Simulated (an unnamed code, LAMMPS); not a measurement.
# An extra electron or hole in glassy 63GeO2-33Na2O-3Sc2O3 (mol %) (92 atoms), part 3 of 4

Does an extra electron or hole in glassy 63GeO2-33Na2O-3Sc2O3 (mol %) (92 atoms) stay spread out, or do the atoms trap it?

unnamed code; Kohn-Sham DFT, PBE, PAW (set soft_2), plane waves.

The cell: 19 Ge, 20 Na, 2 Sc and 51 O. The quench rate of 25 K/ps far exceeds what a furnace or splat quench reaches. The starting topology of bonds comes from the classical model. The Brillouin zone is sampled at Γ only, in a cell whose shortest periodic width is 11 Å.

So far. Step 6 (An extra electron, atoms relaxed): The relaxation converged after 3 steps, 0.0305 eV below its start, with a largest force component of 0.038 eV/Å. Step 6 (An extra electron, atoms relaxed): An extra electron, atoms relaxed: the energy stands 6.42 eV above that of the reference. An odd electron should give 1 μB; this run ended with the carrier shared between both spins.

**7. An extra electron, levels at the relaxed geometry**

A single point at the new geometry gives levels and spin density.

Contents of input.yaml:

```yaml
crystal:
  lattice:
    - [10.93102, 0.0, 0.0]
    - [0.0, 10.93102, 0.0]
    - [0.0, 0.0, 10.93102]
  atoms:
    - { symbol: Ge, position: [0.74401, 0.53405, 0.6259] }
    - { symbol: Ge, position: [0.23003, 0.05259, 0.79523] }
    - { symbol: Ge, position: [0.43463, 0.95424, 0.21115] }
    - { symbol: Ge, position: [0.80699, 0.40913, 0.17473] }
    - { symbol: Ge, position: [0.14325, 0.98414, 0.26235] }
    - { symbol: Ge, position: [0.49141, 0.04163, 0.91258] }
    [... 80 atom lines left out ...]
    - { symbol: O, position: [0.18397, 0.03388, 0.63384] }
    - { symbol: O, position: [0.78877, 0.90176, 0.7577] }
    - { symbol: O, position: [0.07534, 0.67483, 0.99037] }
    - { symbol: O, position: [0.50282, 0.21301, 0.93407] }
    - { symbol: O, position: [0.20081, 0.90902, 0.85216] }
    - { symbol: O, position: [0.39435, 0.07361, 0.77685] }
total_charge: -1
kpoints:
  mp_grid: { grid: [1, 1, 1] }
hamiltonian:
  xc: pbe
scf:
  occupations: { method: fermi_dirac, width: 0.01 }
  lower_state_search: "off"
output:
  forces: true
  stress: true
  populations: true
  dos:
    method: { smearing: { sigma: 0.15 } }
    de: 0.1
    projected: { site_lists: { Ge: [Ge], Na: [Na], O: [O], Sc: [Sc] } }
  eigenvalues: true
  write_density: true
  write_potential: true
  volumetric_format: npy
magnetization:
  spin_polarized: true
  initial_magnetization: 1
```

The run is started by

```console
$ dft run input.yaml --threads 4 --pin off --max-ram 8192MiB --backend cpu --events-out ev --progress --plain --runs-dir out
```

Numbers of over 12 decimals in the logs are rounded to 6 here.

Output:

```text
[...]
Crystal: 92 atoms, lattice volume = 1306.117 Å³
Basis set: ecut = 420 eV, 25533 PW (Γ), exchange–correlation on 150×150×150 points (8 copies of the dense FFT grid, shifted against one another)
Bands: 480, of which v1, the nominal top of the filled ones, is band 388 counted from 1 (387 counted from 0)
Symmetry: 1 space group operations
[...]
k-points: 1
[...]
Starting moments: Σ|m| = 1 μB on 92 of 92 sites
[...]
SCF iter   1: F=—  HF=-144613.845045 eV  |F-HF|=—  |Δ(HF+E_count)|=         —  Δρ=5.44e-2 (↑5.24e-2 ↓5.44e-2)  dr2=3.15e2  dr2_m=1.82e-1  M=1.000 μB ∫|m|=1.063 μB  β_m=1.00  ethr=3.10e-3  ⟨swp⟩=6.0  Hψ=3166  notcnv=0  defer=124
[...]
SCF iter  29: F=-144571.088594 eV  HF=-144571.088594 eV  |F-HF|=2.08e-8  |Δ(HF+E_count)|=   2.36e-8  Δρ=5.69e-7 (↑5.69e-7 ↓5.54e-7)  dr2=6.08e-8  dr2_m=3.58e-10  M=0.001 μB ∫|m|=0.002 μB  ethr=1.29e-11  ⟨swp⟩=15.0  Hψ=6955  notcnv=0
[...]
SCF 1 converged in 29 iterations: F = -144571.088594 eV  dr2 = 6.08e-8
[...]
SCF converged after 29 iterations
Magnetization: 0.0014 μB (387.5007 up, 387.4993 down)
Absolute magnetization: 0.0015 μB (∫|ρ↑−ρ↓|, with the PAW one-centre terms)
[...]
Per-site moments (μB) at R_I (Å): [(4.001478860621309e-6, 0.718654), (2.2661910100028014e-6, 0.708755), (6.0409039790190025e-6, 0.715810), (2.340499001918388e-6, 0.715470), (7.176022394516261e-6, 0.728457), [...]
Free energy (F): -144571.088594 eV
[...]
Internal energy: -144571.074731 eV  (E = F + TS)
E sigma→0 (E₀):  -144571.081662 eV
Entropy (-TS):   -0.013863 eV (-0.151 meV/atom)
Fermi energy:    6.410192 eV
[...]
--- Forces (eV/Å), atoms counted from 1 ---
  atom   1  Ge     0.03556724    -0.00709561    -0.02708129
  atom   2  Ge     0.00355959     0.00324579    -0.00099054
  atom   3  Ge    -0.01516801    -0.01248463    -0.01819226
  atom   4  Ge     0.01352803    -0.00465946    -0.00245050
  atom   5  Ge    -0.00533895     0.01721137     0.00614746
  atom   6  Ge    -0.00417533    -0.01624585    -0.00527612
  atom   7  Ge     0.00195184    -0.01480030     0.00753609
  atom   8  Ge    -0.00972760    -0.00124202     0.00099010
  atom   9  Ge    -0.00396052     0.00978105     0.02240560
  atom  10  Ge    -0.02095038    -0.00394083    -0.00467895
  atom  11  Ge    -0.01226430     0.00274100     0.01130257
  atom  12  Ge     0.01164561    -0.02132341     0.02675789
  atom  13  Ge     0.00061364    -0.02029330     0.01678638
  atom  14  Ge    -0.00240734    -0.00707763    -0.00036808
[...]
atom  91  O      0.00300025     0.00149360    -0.00137486
  atom  92  O     -0.00147949     0.00263008     0.00143092
  max |Σ_I F_I| component: 1.52e-4 eV/Å
--- Stress (GPa, compression-positive) ---
        0.177941       0.594717      -0.410133
        0.594717      -1.023010       0.001081
       -0.410134       0.001081       0.617197
  P = ⅓ Tr σ = -0.0760 GPa (-0.760 kbar)
--- Band table (eV) ---
[...]
--- Löwdin populations: 92 sites ---
  site symbol       q [e]    m [muB]
     0     Ge     12.5819     0.0000
     1     Ge     12.5921     0.0000
     2     Ge     12.5737     0.0000
[...]
91      O      6.7828     0.0000
  spilling = 0.004462 (of n_electrons = 775.000000)
```

It took 43 s on 4 threads of Intel Xeon 6975P-C (Granite Rapids), shared host; peak memory 3.4 GiB; 2.8 min of CPU time.

An extra electron, levels at the relaxed geometry: the energy stands 6.42 eV above that of the reference. An odd electron should give 1 μB; this run ended with the carrier shared between both spins.

The levels nearest the highest filled one (over half full), pooled over k-points and spins:

| level less the highest filled one (eV) | occupation |
| --- | --- |
| -2.14 | 1 |
| -2.00 | 1 |
| -2.00 | 1 |
| 0 | 0.501 |
| 1.0e-4 | 0.499 |
| 1.29 | 0 |
| 1.29 | 0 |
| 1.59 | 0 |

**8. Neutral at the geometry of the electron**

The neutral cell at the new geometry gives the energy of that geometry without the charge.

Contents of input.yaml:

```yaml
crystal:
  lattice:
    - [10.93102, 0.0, 0.0]
    - [0.0, 10.93102, 0.0]
    - [0.0, 0.0, 10.93102]
  atoms:
    [... the 92 atom lines of step 7 ...]
kpoints:
  mp_grid: { grid: [1, 1, 1] }
hamiltonian:
  xc: pbe
scf:
  occupations: { method: gaussian, width: 0.025 }
output:
  forces: true
  stress: true
  populations: true
  dos:
    method: { smearing: { sigma: 0.15 } }
    de: 0.1
    projected: { site_lists: { Ge: [Ge], Na: [Na], O: [O], Sc: [Sc] } }
  eigenvalues: true
```

Output:

```text
[...]
Crystal: 92 atoms, lattice volume = 1306.117 Å³
Basis set: ecut = 420 eV, 25533 PW (Γ), exchange–correlation on 150×150×150 points (8 copies of the dense FFT grid, shifted against one another)
Bands: 479, of which v1, the nominal top of the filled ones, is band 387 counted from 1 (386 counted from 0)
Symmetry: 1 space group operations
[...]
k-points: 1
[...]
SCF iter   1: F=—  HF=-144577.480964 eV  |F-HF|=—  |Δ(HF+E_count)|=         —  Δρ=2.09e-3  dr2=6.88e-2  ethr=1.77e-3  ⟨swp⟩=6.0  Hψ=1834  notcnv=0  defer=66
[...]
SCF iter   9: F=—  HF=-144577.480265 eV  |F-HF|=—  |Δ(HF+E_count)|=   2.86e-7  Δρ=2.83e-6  dr2=1.17e-7  ethr=1.15e-10  ⟨swp⟩=2.0  Hψ=710  notcnv=0  defer=88
SCF iter  10: F=-144577.480265 eV  HF=-144577.480265 eV  |F-HF|=6.14e-9  |Δ(HF+E_count)|=   7.09e-8  Δρ=1.39e-6  dr2=2.68e-8  ethr=1.29e-11  ⟨swp⟩=9.0  Hψ=2072  notcnv=0
SCF 1 converged in 10 iterations: F = -144577.480265 eV  dr2 = 2.68e-8
[...]
SCF converged after 10 iterations
Free energy (F): -144577.480265 eV
[...]
Internal energy: -144577.480265 eV  (E = F + TS)
E sigma→0 (E₀):  -144577.480265 eV
Fermi energy:    5.408797 eV
[...]
Σ components = -144577.480265   (vs F -144577.480265, Δ=0.00e0)
--- Forces (eV/Å), atoms counted from 1 ---
  atom   1  Ge     0.12213989    -0.06366688    -0.03272723
  atom   2  Ge    -0.12375734     0.00259380     0.05039660
  atom   3  Ge     0.01501772    -0.01926829     0.00838788
  atom   4  Ge     0.09124563    -0.04867084     0.02816564
[...]
atom  92  O      0.16541625    -0.05851987     0.14453852
  max |Σ_I F_I| component: 7.00e-5 eV/Å
--- Stress (GPa, compression-positive) ---
       -0.211008       0.588724      -0.461370
        0.588724      -1.395662      -0.013433
       -0.461370      -0.013433       0.257207
  P = ⅓ Tr σ = -0.4498 GPa (-4.498 kbar)
--- Band table (eV) ---
[...]
--- Löwdin populations: 92 sites ---
  site symbol       q [e]
     0     Ge     12.5715
     1     Ge     12.5841
     2     Ge     12.5598
[...]
91      O      6.7755
  spilling = 0.004435 (of n_electrons = 774.000000)
```

Elapsed: 11 s, on 4 threads; peak memory 2.1 GiB.

Neutral at the geometry of the electron: the energy stands 0.0304 eV above that of the reference.

**9. An extra hole, atoms held**

The electron count changes by one with the atoms held: a vertical process, on a uniform background, with spin and a narrow Fermi–Dirac smearing. Its energy against the neutral cell hangs on the program's zero of potential.

input.yaml, as its differences from that of step 8:

```diff
@@ -6,3 +6,4 @@
   atoms:
-    [... the 92 atom lines of step 7 ...]
+    [... the 92 atom lines of step 4 ...]
+total_charge: 1
 kpoints:
@@ -12,3 +13,4 @@
 scf:
-  occupations: { method: gaussian, width: 0.025 }
+  occupations: { method: fermi_dirac, width: 0.01 }
+  lower_state_search: "off"
 output:
@@ -22 +24,7 @@
   eigenvalues: true
+  write_density: true
+  write_potential: true
+  volumetric_format: npy
+magnetization:
+  spin_polarized: true
+  initial_magnetization: 1
```

Output:

```text
[...]
Crystal: 92 atoms, lattice volume = 1306.117 Å³
Basis set: ecut = 420 eV, 25533 PW (Γ), exchange–correlation on 150×150×150 points (8 copies of the dense FFT grid, shifted against one another)
Bands: 479, of which v1, the nominal top of the filled ones, is band 387 counted from 1 (386 counted from 0)
Symmetry: 1 space group operations
[...]
k-points: 1
[...]
Starting moments: Σ|m| = 1 μB on 92 of 92 sites
[...]
SCF iter   1: F=—  HF=-144628.014553 eV  |F-HF|=—  |Δ(HF+E_count)|=         —  Δρ=5.58e-2 (↑5.58e-2 ↓5.39e-2)  dr2=3.04e2  dr2_m=2.39e-1  M=1.000 μB ∫|m|=1.064 μB  β_m=1.00  ethr=3.10e-3  ⟨swp⟩=6.0  Hψ=3178  notcnv=0  defer=126
[...]
SCF iter   4: F=—  HF=-144584.616145 eV  |F-HF|=—  |Δ(HF+E_count)|=    8.81e0  Δρ=1.55e-2 (↑1.43e-2 ↓1.55e-2)  dr2=1.36e1  dr2_m=6.56e-2  M=0.210 μB ∫|m|=0.343 μB  β_m=0.30  ethr=3.10e-3  ⟨swp⟩=4.0  Hψ=2438  notcnv=0  defer=176
[...]
SCF iter  17: F=—  HF=-144581.702587 eV  |F-HF|=—  |Δ(HF+E_count)|=   1.95e-2  Δρ=9.18e-3 (↑1.38e-3 ↓9.18e-3)  dr2=1.64e0  dr2_m=2.93e-1  M=1.000 μB ∫|m|=1.157 μB  β_m=0.30  ethr=1.41e-4  ⟨swp⟩=2.5  Hψ=951  notcnv=0  defer=176
[...]
spin-set hold released at iteration 17 (site moments' squared step at or under half its running peak, from the soft ceiling on): the magnetisation degrees of freedom join the quasi-Newton model from the next iteration; the mixer history was flushed
SCF iter  18: F=—  HF=-144581.988780 eV  |F-HF|=—  |Δ(HF+E_count)|=   2.86e-1  Δρ=1.37e-2 (↑2.77e-3 ↓1.37e-2)  dr2=5.41e0  dr2_m=3.94e-1  M=1.000 μB ∫|m|=1.162 μB  β_m=0.18  ethr=1.41e-4  ⟨swp⟩=4.5  Hψ=1160  notcnv=0  defer=176  recentre
SCF iter  19: F=—  HF=-144581.710886 eV  |F-HF|=—  |Δ(HF+E_count)|=   2.78e-1  Δρ=1.00e-2 (↑1.13e-3 ↓1.00e-2)  dr2=2.00e0  dr2_m=3.19e-1  M=0.935 μB ∫|m|=1.104 μB  β_m=0.13  ethr=1.41e-4  ⟨swp⟩=2.5  Hψ=1152  notcnv=0  defer=176
[...]
SCF iter  45: F=-144581.648086 eV  HF=-144581.648086 eV  |F-HF|=4.07e-9  |Δ(HF+E_count)|=  1.46e-10  Δρ=4.89e-7 (↑9.51e-8 ↓4.89e-7)  dr2=4.97e-9  dr2_m=8.51e-10  M=0.999 μB ∫|m|=1.112 μB  β_m=0.17  ethr=1.92e-12  ⟨swp⟩=4.0  Hψ=3626  notcnv=0
SCF iter  46: F=-144581.648086 eV  HF=-144581.648086 eV  |F-HF|=1.16e-10  |Δ(HF+E_count)|=  2.91e-11  Δρ=1.47e-7 (↑5.48e-8 ↓1.47e-7)  dr2=4.16e-10  dr2_m=8.08e-11  M=0.999 μB ∫|m|=1.112 μB  ethr=1.00e-12  ⟨swp⟩=4.0  Hψ=3428  notcnv=0
SCF 1 converged in 46 iterations: F = -144581.648086 eV  dr2 = 4.16e-10
[...]
SCF converged after 46 iterations
Magnetization: 0.9993 μB (386.9997 up, 386.0003 down)
Absolute magnetization: 1.1135 μB (∫|ρ↑−ρ↓|, with the PAW one-centre terms)
[...]
Per-site moments (μB) at R_I (Å): [(-0.000472192, 0.717254), (-0.000476627, 0.708076), (-3.475492996307805e-5, 0.713922), (-0.000129007, 0.714481), (-0.000117349, [...]
Free energy (F): -144581.648086 eV
[...]
Internal energy: -144581.634634 eV  (E = F + TS)
E sigma→0 (E₀):  -144581.641360 eV
Entropy (-TS):   -0.013451 eV (-0.146 meV/atom)
Fermi energy:    3.989619 eV
[...]
Σ components = -144581.648086   (vs F -144581.648086, Δ=0.00e0)
--- Forces (eV/Å), atoms counted from 1 ---
  atom   1  Ge    -0.01691584     0.36024657     0.28779479
  atom   2  Ge     0.02911748     0.68659969    -0.38640547
  atom   3  Ge    -0.06415915    -0.06557939     0.08781130
  atom   4  Ge     0.36663192     0.13514976    -0.27007523
[...]
atom  92  O     -0.09616919    -0.04175511     0.07681566
  max |Σ_I F_I| component: 1.09e-4 eV/Å
--- Stress (GPa, compression-positive) ---
        0.606802       0.543347      -0.445914
        0.543347      -0.406630      -0.088385
       -0.445914      -0.088385       0.979027
  P = ⅓ Tr σ = 0.3931 GPa (3.931 kbar)
--- Band table (eV) ---
[...]
--- Löwdin populations: 92 sites ---
  site symbol       q [e]    m [muB]
     0     Ge     12.5579    -0.0042
     1     Ge     12.5620    -0.0077
     2     Ge     12.5468    -0.0004
[...]
91      O      6.7586     0.0287
  spilling = 0.004367 (of n_electrons = 773.000000)
```

Elapsed: 61 s, on 4 threads; peak memory 3.4 GiB.

An extra hole, atoms held: the energy stands 4.14 eV below that of the reference, with a moment of 1.00 μB.

The levels nearest the highest filled one (over half full), pooled over k-points and spins:

| level less the highest filled one (eV) | occupation |
| --- | --- |
| -0.0631 | 0.999 |
| -0.0473 | 0.997 |
| -0.0293 | 0.979 |
| 0 | 0.718 |
| 0.0175 | 0.307 |
| 2.49 | 0 |
| 2.50 | 0 |
| 3.80 | 0 |

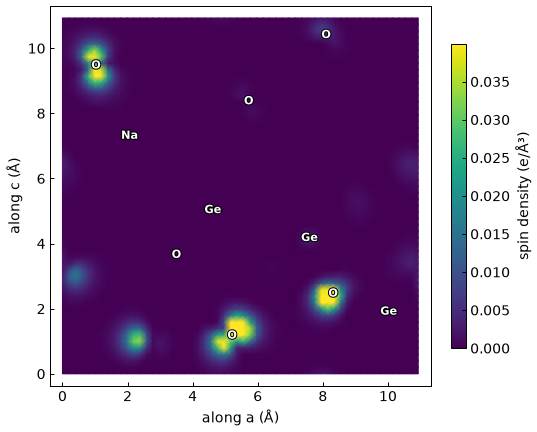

Spin density in the ac plane at fractional y = 0.392, with atoms of Ge and Na and O within 0.2 Å of it. The map starts off the cell's origin, so that atoms lie inside it.

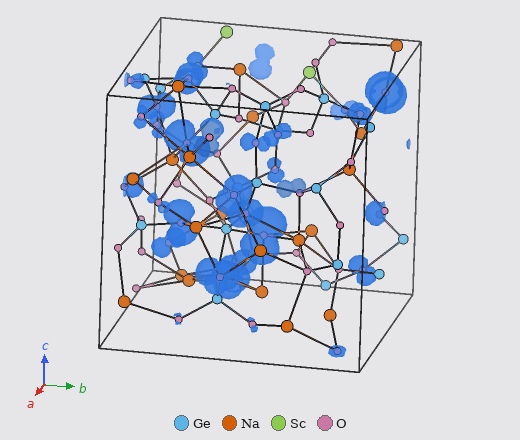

Surface of spin density = 0.0075 e/Å³, which holds about 70 % of the integral of its size. Bonds to atoms that aren't drawn are left out.

(Continued in part 4 of 4.)

[Logs are printed without paths, hosts, clocks, repeated set-up lines and the standing remarks that a program may print on its own settings, such as how far it seeks lower states.]

[Hosts, paths, dates, database ids (printed as entryN), source tags and the programs' standing remarks are cut or masked in the printed files.]
